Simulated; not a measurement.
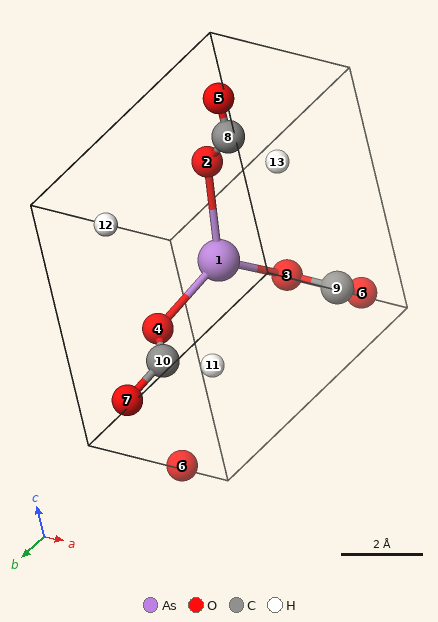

The structure (ball-and-stick view of the cell of the calculation, seen at an oblique angle; atoms are numbered from 1 in the order of the input).

Run report: C3H3AsO6 (charge +2), single-point calculation

The run: single-point calculation of C3H3AsO6 (13 atoms in the cell, total charge +2). Method and program: DFT with PBEsol, PAW plane waves, no spin polarisation.

The structure is a generated one, with these elements put on the sites of a known structure type; it need not be a known phase. Figures and captions count atoms from 1; the log counts them from 0 in places.

Input file:
```yaml
crystal:
  lattice:
    - [5.13353303, 2.94719055, 1.42359643]
    - [-5.2136626, 3.15486528, 1.26812398]
    - [0.13978615, -6.07713377, 1.28963688]
  atoms:
    - { symbol: As, position: [0.497082, 0.503004, 0.486351] }
    - { symbol: O, position: [0.352944, 0.362869, 0.774637] }
    - { symbol: O, position: [0.779886, 0.378092, 0.376451] }
    - { symbol: O, position: [0.341536, 0.761008, 0.364773] }
    - { symbol: O, position: [0.07842, 0.079861, 0.794414] }
    - { symbol: O, position: [0.78916, 0.06592, 0.079491] }
    - { symbol: O, position: [0.085989, 0.82529, 0.075801] }
    - { symbol: C, position: [0.102537, 0.091826, 0.647433] }
    - { symbol: C, position: [0.628974, 0.074695, 0.084052] }
    - { symbol: C, position: [0.141367, 0.654663, 0.125257] }
    - { symbol: H, position: [0.860729, 0.861895, 0.360052] }
    - { symbol: H, position: [0.349315, 0.888235, 0.890464] }
    - { symbol: H, position: [0.85031, 0.340133, 0.831622] }
kpoints:
  mp_grid: { grid: [5, 5, 5], shift: [0.0, 0.0, 0.0] }
magnetization:
  spin_polarized: false
scf:
  occupations: { method: tetrahedron }
  lower_state_search: "off"
  max_iter: 200
hamiltonian:
  pseudopotentials: { kind: paw }
  xc: pbesol
total_charge: 2
basis:
  ecutwfc: 420
  fft_grid_basis: typed
output:
  forces: true
  stress: true
  eigenvalues: true
  populations: true
  elf: true
  write_potential: true
  volumetric_format: npy
  dos:
    e_range: [-12, 8]
    de: 0.05
    projected: { site_lists: { As: [As], C: [C], H: [H], O: [O] } }
checkpoint:
  read: saved_state
```

Log:
```
Warning: output.forces, output.stress, relax.cell or npt_langevin: where a Kohn–Sham band that disperses or a degenerate level is filled in part under the method tetrahedron, the forces or the stress that this run publishes need not agree with its energy (scf.occupations.method in the input reference, under Limitations); prefer a smearing scheme for the forces or the stress
Warning: checkpoint.read: basis.xc_grid differs: saved 1, current 2 (points along each axis for each point of the dense box; where the key is left out runs that use forces, runs that use the stress, dielectric runs by a finite field, finite-displacement phonons, runs of phonons.displacement_patterns under a GGA or a meta-GGA, phonons by method: dfpt, dielectric runs by the response, runs on support functions, runs on PAW files under a meta-GGA or a hybrid on one, runs at kind: all_electron or under a hybrid on a GGA, runs under a text's formulas of a gradient, and runs on PAW files that evaluate rPW86 or Becke's exchange or LYP's correlation can take a finer level, which can go by the root key accuracy; a number is taken as typed: the saved number, typed, holds this deck to the state's level, where the deck is accepted there); the SCF iterates at this deck's level from the saved density; a trajectory continued from that state goes on on another energy surface; basis.xc_grid: 1, typed and accepted, keeps it on the saved one
band count auto-derived: 46 (N_el = 64.0; filled up to band 32; 45 by the electrons, moments and atoms)
Engine: dft, x86_64-unknown-linux-gnu
Pseudopotentials: kind: paw
Pseudopotential: As, paw, valence charge 15, recommended cutoff 420 eV (normal), As.paw
Pseudopotential: O, paw, valence charge 6, recommended cutoff 420 eV (normal), O.paw
Pseudopotential: C, paw, valence charge 4, recommended cutoff 420 eV (normal), C.paw
Pseudopotential: H, paw, valence charge 1, recommended cutoff 420 eV (normal), H.paw
Functional definition: PBEsol
  exchange = pbesol_x
  correlation = pbesol_c
Crystal: 13 atoms, lattice volume = 125.264 Å³
Basis set: ecut = 420 eV, 2469 PW (Γ), exchange–correlation on 90×90×90 points (8 copies of the dense FFT grid, shifted against one another)
Bands: 46, of which v1, the nominal top of the filled ones, is band 32 counted from 1 (31 counted from 0)
Symmetry: 1 space group operations
Space group: P1 (ITA 1), of the structure as read, at distance tolerance 5.0e-5 Å
k-points: 63 of 125 (time reversal used)
Non-local potential: As, projectors of the file, l = 0: 2, l = 1: 2, l = 2: 3, l = 3: 1
Non-local potential: O, projectors of the file, l = 0: 2, l = 1: 2, l = 2: 1
Non-local potential: C, projectors of the file, l = 0: 2, l = 1: 2, l = 2: 1
Non-local potential: H, projectors of the file, l = 0: 2, l = 1: 1
PAW form: soft (Blöchl's): semilocal exchange-correlation on the pseudo side does not see the compensation charge
PAW frozen core: As, regenerated for the run's functional, and the local potential with it (the file was generated under x = pbe(κ = 0.804, μ = 0.2195149727645171), c = pbe(β = 0.06672455060314922))
PAW frozen core: O, regenerated for the run's functional, and the local potential with it (the file was generated under x = pbe(κ = 0.804, μ = 0.2195149727645171), c = pbe(β = 0.06672455060314922))
PAW frozen core: C, regenerated for the run's functional, and the local potential with it (the file was generated under x = pbe(κ = 0.804, μ = 0.2195149727645171), c = pbe(β = 0.06672455060314922))
PAW one-centre angular grid: As, 590 points (default); XC on 64 Gauss nodes
PAW one-centre angular grid: O, 110 points (default); XC on 64 Gauss nodes
PAW one-centre angular grid: C, 110 points (default); XC on 64 Gauss nodes
PAW one-centre angular grid: H, 110 points (default); XC on 64 Gauss nodes
Initial density: read from a saved state, or passed on in memory by an earlier SCF of this step, an earlier step, the calling program or the single point that the run made first
Initial wavefunctions: pseudopotential atomic-orbital guess
Functional: x = pbesol(κ = 0.804, μ = 0.12345679012345678), c = pbesol(β = 0.046)
iter 1 solved again at ethr=7.40e-6 eV; its pass at ethr=3.10e-3 eV (dr2=4.73e-3 eV) is discarded
SCF iter   1: F=—  HF=-8955.724478 eV  |F-HF|=—  |Δ(HF+E_count)|=         —  Δρ=7.14e-3  dr2=4.68e-3  ethr=7.40e-6  ⟨swp⟩=4.0  Hψ=18744  notcnv=0
preconditioner: auto → Kerker (q_TF=auto, 2.439 Å⁻¹)  [metal: no gap  n_scr=38 (ndim 8)  ℏωp=24.4 eV  f_vac=0.074]
SCF iter   2: F=—  HF=-8955.796984 eV  |F-HF|=—  |Δ(HF+E_count)|=   7.25e-2  Δρ=3.81e-3  dr2=2.74e-3  ethr=7.32e-6  ⟨swp⟩=2.9  Hψ=5194  notcnv=0
SCF iter   3: F=—  HF=-8955.821833 eV  |F-HF|=—  |Δ(HF+E_count)|=   2.48e-2  Δρ=2.61e-3  dr2=7.48e-3  ethr=4.27e-6  ⟨swp⟩=3.0  Hψ=5556  notcnv=0  recentre
SCF iter   4: F=—  HF=-8955.826448 eV  |F-HF|=—  |Δ(HF+E_count)|=   4.62e-3  Δρ=2.55e-4  dr2=3.02e-5  ethr=4.27e-6  ⟨swp⟩=2.8  Hψ=4839  notcnv=0
SCF iter   5: F=—  HF=-8955.826511 eV  |F-HF|=—  |Δ(HF+E_count)|=   6.29e-5  Δρ=8.80e-5  dr2=8.02e-6  ethr=4.71e-8  ⟨swp⟩=3.3  Hψ=5428  notcnv=0
SCF iter   6: F=—  HF=-8955.826529 eV  |F-HF|=—  |Δ(HF+E_count)|=   1.83e-5  Δρ=6.70e-5  dr2=7.29e-6  ethr=1.25e-8  ⟨swp⟩=2.4  Hψ=4577  notcnv=0
SCF iter   7: F=—  HF=-8955.826526 eV  |F-HF|=—  |Δ(HF+E_count)|=   3.35e-6  Δρ=2.86e-5  dr2=1.41e-6  ethr=1.14e-8  ⟨swp⟩=2.0  Hψ=3720  notcnv=0
SCF iter   8: F=—  HF=-8955.826524 eV  |F-HF|=—  |Δ(HF+E_count)|=   2.17e-6  Δρ=1.98e-5  dr2=6.50e-7  ethr=2.21e-9  ⟨swp⟩=3.2  Hψ=5079  notcnv=0
SCF iter   9: F=-8955.826527 eV  HF=-8955.826527 eV  |F-HF|=3.69e-8  |Δ(HF+E_count)|=   3.09e-6  Δρ=8.58e-6  dr2=9.22e-8  ethr=1.56e-10  ⟨swp⟩=7.0  Hψ=19017  notcnv=0
SCF 1 converged in 9 iterations: F = -8955.826527 eV  dr2 = 9.22e-8
  greatest PAW one-centre occupation: 0.999 electrons in one spin orbital (limit 2), on the As atom at site 0 (counted from 0), in its partial waves of l = 2
```

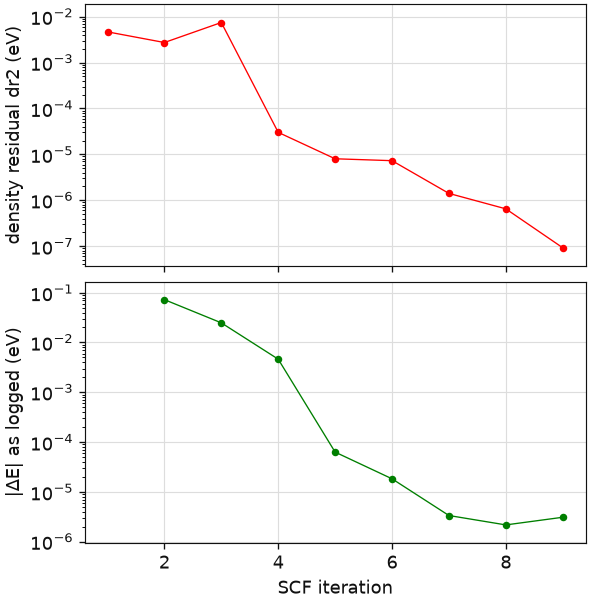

Convergence of the self-consistent field: density residual dr2 and size of the energy change against the SCF iteration. The residual comes down, with one marked jump up, by a factor of about 2.5, at step 3.

```
SCF converged after 9 iterations
Stability not checked: this state was not tested for a lower state beside it, because cold or Methfessel-Paxton smearing, or corrected tetrahedra, fill the levels in a way that the test cannot read (fill_not_monotonic; see scf.lower_state_search)
Free energy (F): -8955.826527 eV
Harris-Foulkes:  -8955.826527 eV  (|F-HF|=3.69e-8)
Internal energy: -8955.824710 eV  (E = F + TS)
E sigma→0 (E₀):  -8955.826527 eV
Entropy (-TS):   -0.001817 eV (-0.140 meV/atom)
Fermi energy:    2.752911 eV
--- Per-component energies (eV) ---
  E_band       = -644.190691
  E_kinetic    = 1451.225123
  E_local      = -5229.970001  (includes V_loc(G=0)·N_el)
  E_nonlocal   = -271.816459
  E_hartree    = 2117.758196
  E_xc         = -657.384082
  E_vxc        = -814.973193  (∫ρ·V_xc dr)
  E_paw        = -3001.908708  (= ΣΔE_a)
  E_vpaw       = -14.168730  (= ΣTr[D̂ρ^β])
  E_aug_tail   = 0.011336  (compensation charges beyond the density's cutoff)
  E_ewald      = -3364.981573
  E_core_change = 1.241458  (= ΣΔE_core)
  E_smearing   = -0.001817  (= −TS)
  E_closure    = -0.000000  (closes the sum)
  E_deformation_potential = 22.221199  (in the stress; not in F)
  Σ components = -8955.826527   (vs F -8955.826527, Δ=0.00e0)
--- Forces (eV/Å), atoms counted from 1 ---
  atom   1  As     2.74657891    -0.62985122     0.28666731
  atom   2  O     -0.05675703     7.36948383     4.51137040
  atom   3  O     -3.95586980    -2.08558840     1.87553616
  atom   4  O     13.32985762   -12.46191081    17.63969575
  atom   5  O     -0.71557944   -36.27824899     3.01979147
  atom   6  O     29.61367508    16.26241467     4.42007373
  atom   7  O      0.25769455     0.25367625    -0.32555000
  atom   8  C      0.49634499    26.75988891    -3.66130242
  atom   9  C    -25.31024888   -13.44099515    -2.53698425
  atom  10  C    -15.35680584    12.70620715   -17.61873831
  atom  11  H      0.15347596     2.27976248    -3.98147550
  atom  12  H     -1.47288276    -0.89707053    -3.96903468
  atom  13  H      0.27062914     0.16229810     0.34008231
  max |Σ_I F_I| component: 1.32e-4 eV/Å
--- Stress (GPa, compression-positive) ---
       38.580897      11.474703      17.194454
       11.474700      68.866878     -10.526034
       17.194456     -10.526027      23.812781
  P = ⅓ Tr σ = 43.7535 GPa (437.535 kbar)
--- Band table (eV; the first three rows and the last of 63) ---
  k-point 0: bands = ["-33.8874", "-33.8844", "-33.8573", "-33.8467", "-33.8399", "-21.3914", "-21.1607", "-20.8482", "-16.8394", "-15.8331", "-15.3647", "-7.9335", "-5.8566", "-5.4215", "-4.6708", "-4.2497", "-4.0632", "-3.6367", "-3.2694", "-3.2098", "-3.1093", "-2.8070", "-2.6690", "-2.5208", "0.6642", "0.8170", "0.9447", "1.1243", "1.3761", "1.7495", "2.0408", "2.3947", "2.5377", "5.6872", "5.9029", "6.5296", "9.3357", "10.1247", "10.4176", "12.3540", "13.6005", "14.3565", "14.7587", "15.1386", "15.4230", "15.5308"]
  k-point 1: bands = ["-33.8872", "-33.8845", "-33.8574", "-33.8467", "-33.8398", "-21.3742", "-21.1563", "-20.8478", "-16.8356", "-15.8117", "-15.3713", "-7.7707", "-5.9828", "-5.5894", "-4.9997", "-4.3274", "-3.9639", "-3.7457", "-3.5839", "-3.2639", "-3.2072", "-2.8983", "-2.7791", "-2.4948", "0.9481", "1.0933", "1.2514", "1.4428", "1.6640", "1.9862", "2.2552", "2.4100", "2.5721", "5.7013", "5.9500", "6.4690", "9.2067", "10.0061", "10.2211", "12.1726", "13.3372", "14.4032", "14.7310", "14.8430", "15.2597", "15.7386"]
  k-point 2: bands = ["-33.8867", "-33.8847", "-33.8574", "-33.8467", "-33.8397", "-21.3469", "-21.1478", "-20.8479", "-16.8294", "-15.7785", "-15.3808", "-7.4514", "-6.1668", "-5.8186", "-5.3509", "-4.7027", "-4.4362", "-3.7510", "-3.6401", "-3.3678", "-3.2461", "-3.0230", "-2.7105", "-2.5067", "0.8930", "1.3777", "1.5418", "1.8091", "2.1273", "2.2722", "2.5705", "2.9705", "3.1075", "5.5746", "6.0734", "6.3612", "8.9840", "9.8755", "9.9716", "11.7750", "12.8968", "13.7275", "14.7679", "15.1268", "15.3235", "16.2351"]
  k-point 62: bands = ["-33.8874", "-33.8844", "-33.8573", "-33.8467", "-33.8399", "-21.3759", "-21.1691", "-20.8548", "-16.8416", "-15.8620", "-15.3483", "-7.6610", "-5.8572", "-5.4309", "-4.7414", "-4.5137", "-4.1518", "-3.7492", "-3.5893", "-3.3060", "-2.9980", "-2.8915", "-2.6216", "-2.1901", "0.5068", "0.8968", "1.3275", "1.4370", "1.5868", "1.8117", "2.1425", "2.2654", "2.5039", "5.4581", "5.8614", "6.1980", "9.1702", "9.9596", "10.4413", "12.7263", "13.5155", "13.9463", "14.5342", "15.0124", "15.2432", "15.7874"]
--- Löwdin populations: 13 sites ---
  site symbol       q [e]
     0     As     13.5734
     1      O      6.2177
     2      O      6.2617
     3      O      6.0966
     4      O      6.1415
     5      O      6.1008
     6      O      6.2928
     7      C      3.4386
     8      C      3.4496
     9      C      3.4201
    10      H      0.7505
    11      H      0.7611
    12      H      0.7687
  spilling = 0.011360 (of n_electrons = 64.000000)
```

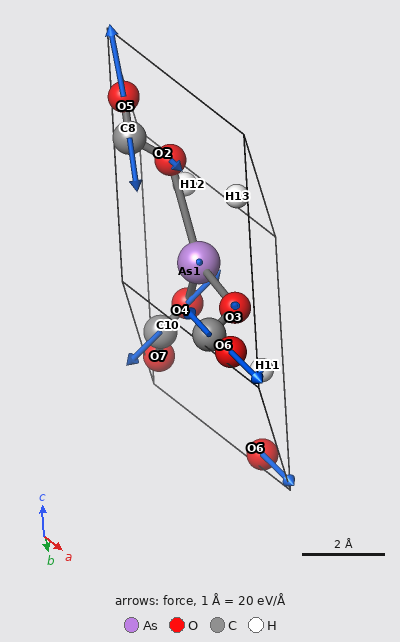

Forces on the atoms as blue arrows (ball-and-stick view of the cell of the calculation, seen at an oblique angle; atoms are numbered from 1 in the order of the input); the smallest are left out. The largest act on O5 (36.41 eV/Å); O6 (34.07 eV/Å); C9 (28.77 eV/Å); C8 (27.01 eV/Å), among others. The geometry is not a stationary point of this energy.

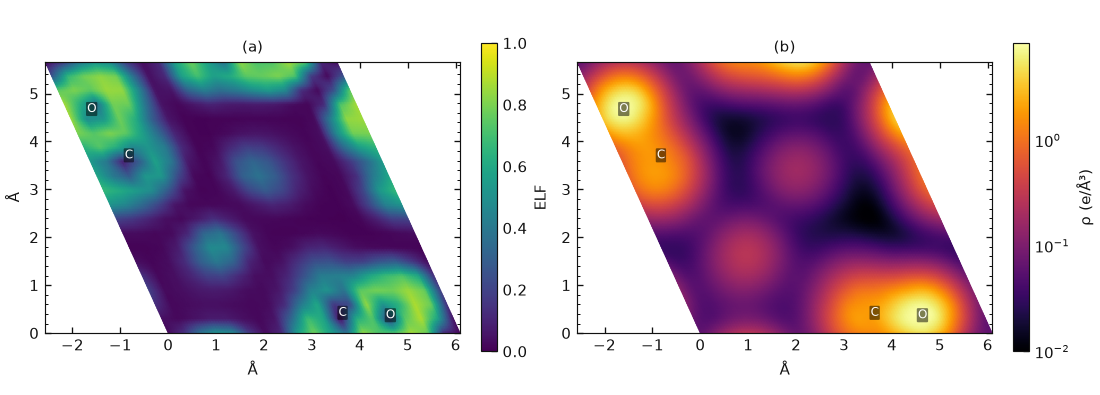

(a) electron localisation function; (b) valence pseudo-density on the plane of lattice vectors 1 and 2 of the input at fractional height 0.079 along vector 3, interpolated from points about 0.3 Å apart. The plane passes within 0.2 Å of O and C sites. The density in this plane falls to 0.011 e/Å³ at its lowest. The fields are smooth PAW fields, not the true ones close to the nuclei.

Summary:

```json
{"quantity": "outcome", "value": "converged"}
{"quantity": "space group (tolerance 0.01 Å)", "value": "P1 (1)"}
{"quantity": "electrons treated", "value": "64"}
{"quantity": "free energy", "value": "−8955.8265 eV"}
{"quantity": "Fermi energy", "value": "2.753 eV"}
{"quantity": "pressure", "value": "43.75 GPa"}
{"quantity": "largest force (length of the vector)", "value": "36.411 eV/Å"}
{"quantity": "hardware", "value": "1 thread of an x86-64 CPU, shared host"}
{"quantity": "wall time", "value": "20 s"}
{"quantity": "peak memory", "value": "0.61 GiB"}
```

Notes:

Notes on the run: forces and stress from tetrahedron occupations may miss the slope of the energy.
